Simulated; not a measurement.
## Single-point calculation of C5H11Si

- system: C5H11Si, multiplicity 2
- method: BLYP/def2-SVP, UKS

The geometry was optimised with PBE0/def2-SVP.

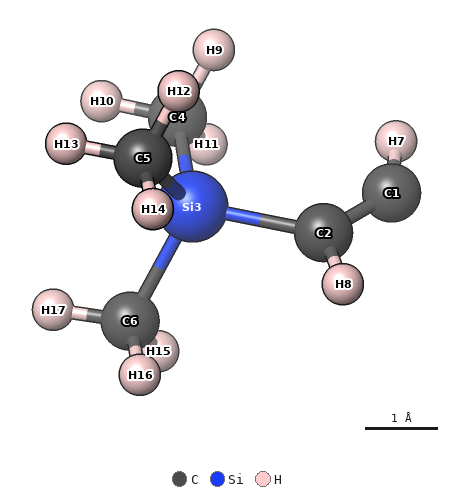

**Figure 1.** The structure as given in the input (ball-and-stick view, seen at a tilt; atoms are numbered from 1 in the order of the input). Bond lengths as drawn: C–C 1.31 Å, C–H 1.09 to 1.10 Å and C–Si 1.88 to 1.90 Å.

Input file
```yaml
crystal:
  periodic: [false, false, false]
  atoms:
    - symbol: C
      position_ang: [-2.433795, -0.563900, 0.453095]
    - symbol: C
      position_ang: [-1.604022, 0.038525, -0.367833]
    - symbol: Si
      position_ang: [0.274069, 0.100331, -0.110781]
    - symbol: C
      position_ang: [0.720167, -0.818804, 1.468617]
    - symbol: C
      position_ang: [0.800249, 1.905560, 0.008635]
    - symbol: C
      position_ang: [1.106125, -0.705085, -1.597039]
    - symbol: H
      position_ang: [-2.356883, -1.128764, 1.385545]
    - symbol: H
      position_ang: [-2.008593, 0.542027, -1.263068]
    - symbol: H
      position_ang: [0.236112, -0.364167, 2.347266]
    - symbol: H
      position_ang: [1.808901, -0.793770, 1.635326]
    - symbol: H
      position_ang: [0.413183, -1.875314, 1.417864]
    - symbol: H
      position_ang: [0.320445, 2.401843, 0.866689]
    - symbol: H
      position_ang: [1.892033, 1.990493, 0.132697]
    - symbol: H
      position_ang: [0.521708, 2.461485, -0.900741]
    - symbol: H
      position_ang: [0.808298, -1.760912, -1.693422]
    - symbol: H
      position_ang: [0.832278, -0.191335, -2.532277]
    - symbol: H
      position_ang: [2.203527, -0.667864, -1.502583]
basis:
  gaussian: {orbitals: def2-SVP}
hamiltonian: {xc: {name: BLYP}}
total_charge: 0
magnetization: {spin_polarized: true, initial_magnetization: 1}
```

Launch command:
```bash
dft run molecule.yaml --threads 8 --pin off --max-ram 17400MiB --events-out events.jsonl --progress --plain --runs-dir runs
```

The program's output
```
Functional definition: BLYP
  name "BLYP"
  parameter beta = 0.0042
  parameter a = 0.04918
  parameter b = 0.132
  parameter c = 0.2533
  parameter d = 0.349
  exchange = b88_x(beta = beta)
  correlation = lyp_c(a = a, b = b, c = c, d = d)
1624 factors; their error is unknown
mean field evaluation 1: about -13206.7261 eV, gradient 6.9e1 eV
mean field evaluation 2: about -13180.0393 eV, gradient 9.2e1 eV
mean field evaluation 4: about -13229.5106 eV, gradient 1.4e1 eV
mean field evaluation 8: about -13230.4947 eV, gradient 2.1e-1 eV
mean field evaluation 16: about -13230.4128 eV, gradient 9.0e-4 eV
mean field -13230.41277845 eV, -486.2087017120 hartree, gradient 4.5e-5 eV, S^2 0.755888; 0 other end points of the search recorded, 0 dependent functions left out
reference -13230.41313751 eV, -486.2087149073 hartree; 28, 27 occupied and 115, 116 virtual orbitals, 1624 factors
Total energy: -13230.41313751 eV, -486.2087149073 hartree
```

Summary

| quantity | value |
| --- | --- |
| outcome | converged |
| total energy | −486.208715 hartree |
| basis functions | 143 |
| ⟨S²⟩ | 0.756 |
| SCF solution under orbital rotations | stable |
| hardware | 8 threads of Arm Neoverse V2, 24 GiB of memory available, shared host |
| wall time | 1.7 s (CPU time 12 s) |
| peak memory | 0.25 GiB |
